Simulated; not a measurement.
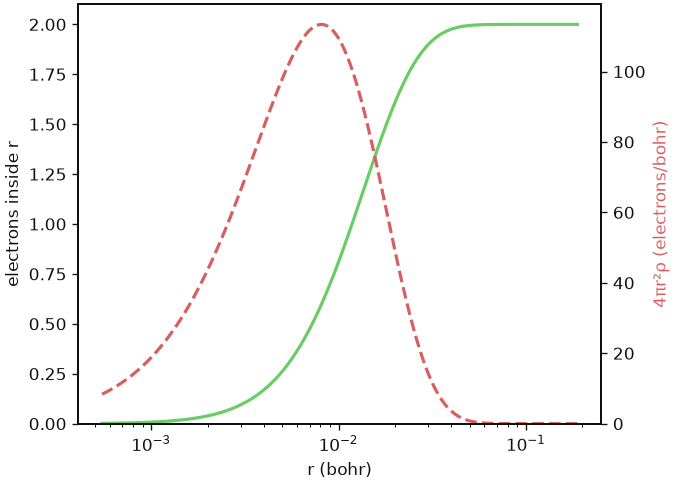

System: the uranium ion U⁹⁰⁺, configuration 1s2. Theory: scalar-relativistic Kohn-Sham, PBE, spin-unpolarised, spherical densities, point nucleus (computed with the in-house radial solver).

The plot shows the number of electrons inside radius r (solid) and the radial density 4πr²ρ (dashed).

Read the plot.

The count levels off at 2 electrons. Half of them lie within 0.0118 bohr, 90 % within 0.0251 bohr and 99 % within 0.0412 bohr. The radial density has a single maximum, so no shell boundary shows.

The run behind this needed 0.03 s on one thread (processor not recorded).
